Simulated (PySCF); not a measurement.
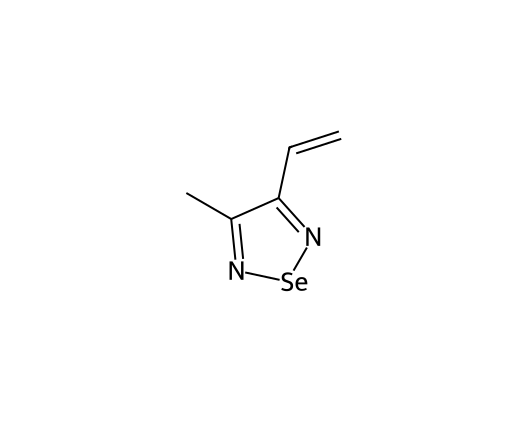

Write the SMILES.

Answer. C=Cc1n[se]nc1C

What is the molecular formula?

Answer. C5H6N2Se.

More results for the same structure follow; atom numbers are the same in all pictures, views and colours differ. The computed structure is the end point of a GFN2-xTB optimisation. No frequency run is at hand to confirm it as a minimum.

## Shape

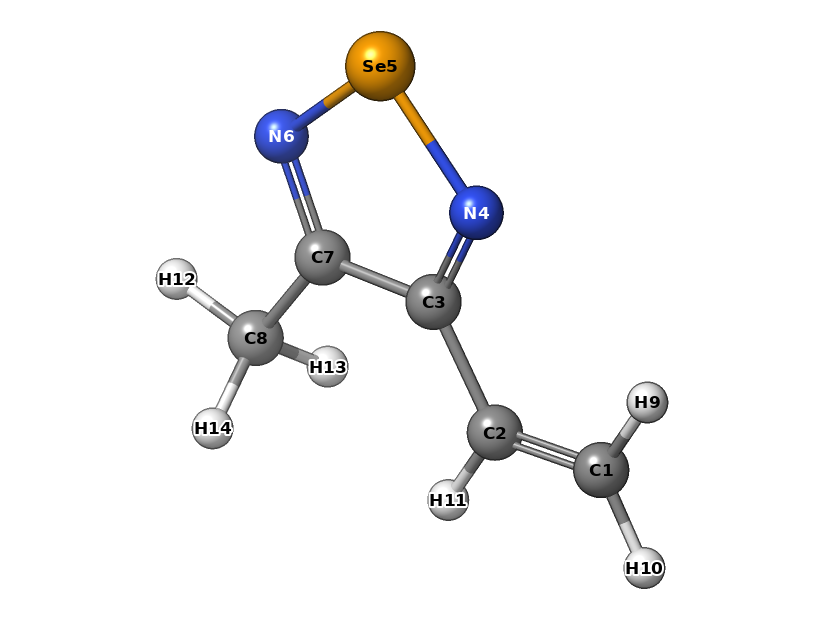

Atoms carry their numbers in the input. No frequency run is at hand to confirm it as a minimum.

Which atoms are bonded, and how long are the bonds?

| bond | length (Å) | order |
| --- | --- | --- |
| C1–C2 | 1.329 | double |
| C1–H9 | 1.076 | single |
| C1–H10 | 1.076 | single |
| C2–C3 | 1.449 | single |
| C2–H11 | 1.081 | single |
| C3–N4 | 1.317 | aromatic |
| C3–C7 | 1.438 | aromatic |
| N4–Se5 | 1.758 | aromatic |
| Se5–N6 | 1.771 | aromatic |
| N6–C7 | 1.307 | aromatic |
| C7–C8 | 1.488 | single |
| C8–H12 | 1.086 | single |
| C8–H13 | 1.089 | single |
| C8–H14 | 1.090 | single |

## Spin–spin coupling

No frequency run is at hand to confirm it as a minimum. Level of theory: B3LYP/pcJ-1 (pcSseg-1 on Se) indirect spin-spin coupling, non-relativistic, gas phase (PySCF 2.14.0). Isotopes: 13C, 1H, 15N.

Give the spin–spin coupling constants of these pairs, with the number of bonds between them: N6/C7, N4/C7, N6/C8, N4/H11, N6/H12, N6/H13.

```json
{"pair": "N6, C7", "bonds apart": "1", "J (Hz)": "1.0"}
{"pair": "N4, C7", "bonds apart": "2", "J (Hz)": "3.1"}
{"pair": "N6, C8", "bonds apart": "2", "J (Hz)": "−11.4"}
{"pair": "N4, H11", "bonds apart": "3", "J (Hz)": "−4.7"}
{"pair": "N6, H12", "bonds apart": "3", "J (Hz)": "−3.1"}
{"pair": "N6, H13", "bonds apart": "3", "J (Hz)": "−3.6"}
```

## Quadrupole coupling

No frequency run is at hand to confirm it as a minimum. Electric field gradients from the ground-state density, B3LYP/pcJ-1 (pcSseg-1 on Se) (PySCF 2.14.0), non-relativistic apart from any core potentials.

Give the largest field-gradient component, the quadrupole coupling constant and the asymmetry for 14N at N4 (Q = 20.44 mb), 14N at N6 (Q = 20.44 mb), 2H at H9 (Q = 2.86 mb), 2H at H10 (Q = 2.86 mb).

```
atom  V_zz (a.u.)  e²qQ/h (MHz)     η
  N4       −0.947         −4.55  0.09
  N6       −0.956         −4.59  0.05
  H9        0.320         0.215  0.03
 H10        0.326         0.219  0.04
```

## Electronic properties

No frequency run is at hand to confirm it as a minimum. Level of theory: B3LYP/pcJ-1 (pcSseg-1 on Se), gas phase (PySCF 2.14.0).

What is the dipole moment?

Answer. 1.45 D.

What is the HOMO energy (Kohn–Sham orbital)?

Answer. −6.62 eV.

What is the LUMO energy (Kohn–Sham orbital)?

Answer. −2.00 eV.

The geometry is semi-empirical. Around Se such bond lengths and angles can be off by a tenth of an ångström or more and by several degrees, and values that hang on the shape move with them.

Cost: the PySCF run behind this (14 atoms in its input) needed 2.8 min on one thread of Arm Neoverse N1, with a peak memory of 1.2 GiB. The host was shared, so the time is rough.
